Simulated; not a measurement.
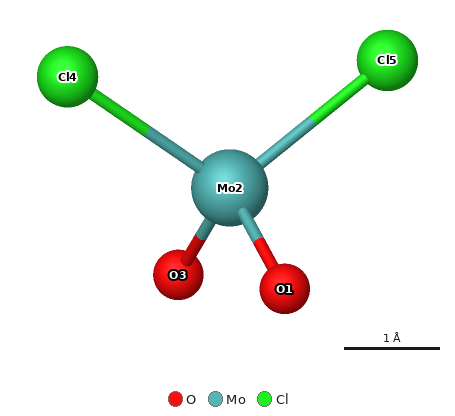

**Figure 1.** The structure (ball-and-stick view, seen at a tilt; atoms are numbered from 1 in the order of the input). Sticks mark near contacts. Bond lengths as drawn: Cl–Mo 2.24 Å and Mo–O 1.66 Å.

## Energy and gradient calculation of MoCl₂O₂

System: MoCl₂O₂, SMILES O=[Mo](=O)(Cl)Cl.
Method: BLYP/def2-TZVP, RKS, core potentials def2-TZVP.

The geometry comes from this level: PBE0-D4/def2-TZVP. Figures and captions count atoms from 1; the log counts them from 0 in places.

The program's output:
```
Functional definition: BLYP
  name "BLYP"
  parameter beta = 0.0042
  parameter a = 0.04918
  parameter b = 0.132
  parameter c = 0.2533
  parameter d = 0.349
  exchange = b88_x(beta = beta)
  correlation = lyp_c(a = a, b = b, c = c, d = d)
2929 factors; integrals over basis functions are off by at most 1.3e-8 eV
mean field evaluation 1: about -30984.1820 eV, gradient 1.1e2 eV
mean field evaluation 2: about -30589.1687 eV, gradient 3.6e2 eV
mean field evaluation 4: about -30999.0331 eV, gradient 4.2e1 eV
mean field evaluation 8: about -31003.2319 eV, gradient 8.6e-1 eV
mean field evaluation 16: about -31003.2290 eV, gradient 3.2e-3 eV
mean field -31003.22900745 eV, -1139.3476512804 hartree, gradient 3.0e-8 eV, S^2 0.000000; 0 other end points of the search recorded, 0 dependent functions left out
the calculation of the forces begins
reference -31003.22906629 eV, -1139.3476534429 hartree; 32, 32 occupied and 144, 144 virtual orbitals, 2929 factors
Total energy: -31003.22906629 eV, -1139.3476534429 hartree
Atom 0 at     0.160790    -0.193810     1.710330 Å, force     0.132540    -0.187149     2.318636 eV/Å
Atom 1 at     0.067390    -0.061640     0.055230 Å, force    -1.216608     1.111610    -0.996877 eV/Å
Atom 2 at     1.227030    -1.074450    -0.573270 Å, force     1.625121    -1.419721    -0.878123 eV/Å
Atom 3 at    -1.960190    -0.720580    -0.637400 Å, force    -0.699987    -0.235521    -0.235975 eV/Å
Atom 4 at     0.504990     2.050480    -0.554890 Å, force     0.158935     0.730781    -0.207660 eV/Å
Dipole moment:    -0.164473     0.150307    -0.134756 e Å
```

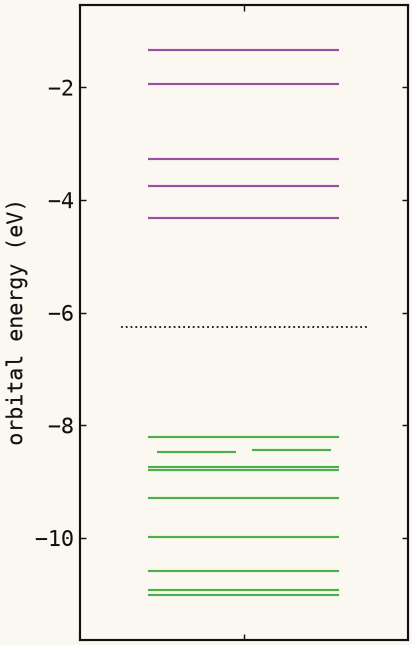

**Figure 2.** Orbital energies near the frontier; the dotted line parts filled from empty levels, and levels within 0.02 eV of each other stand side by side. Highest filled −8.21 eV, lowest empty −4.32 eV, 3.89 eV apart.

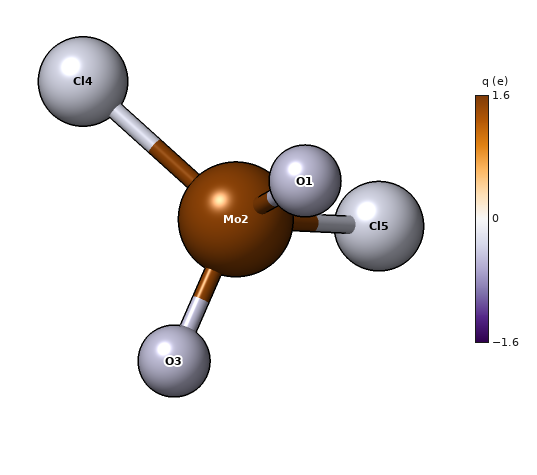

**Figure 3.** Mulliken charges, as the colour of each atom (ball-and-stick view, seen at a tilt; atoms are numbered from 1 in the order of the input). By element: O −0.46, Mo +1.50 and Cl −0.29 e.

This output came from the following input.

The input:
```yaml
crystal:
  periodic: [false, false, false]
  atoms:
    - {symbol: O, position_ang: [0.160790, -0.193810, 1.710330]}
    - {symbol: Mo, position_ang: [0.067390, -0.061640, 0.055230]}
    - {symbol: O, position_ang: [1.227030, -1.074450, -0.573270]}
    - {symbol: Cl, position_ang: [-1.960190, -0.720580, -0.637400]}
    - {symbol: Cl, position_ang: [0.504990, 2.050480, -0.554890]}
basis:
  gaussian:
    orbitals: def2-TZVP
hamiltonian:
  xc: {name: BLYP}
output: {forces: true, orbitals: {seedname: orbitals}}
accuracy: high
```

Run as:
```bash
dft run in.yaml --threads 1 --pin off --max-ram 3480MiB --events-out events.jsonl --progress --plain --runs-dir runs
```

Results in brief:

| quantity | value |
| --- | --- |
| outcome | converged |
| total energy | −1139.347653 hartree |
| basis functions | 176 |
| largest force | 2.330 eV/Å |
| SCF solution under orbital rotations | stable |
| HOMO | −8.21 eV |
| LUMO | −4.32 eV |
| dipole moment | 1.25 D |
| hardware | 1 thread of Arm Neoverse V2, 24 GiB of memory available, shared host |
| wall time | 26 s |
| peak memory | 0.68 GiB |
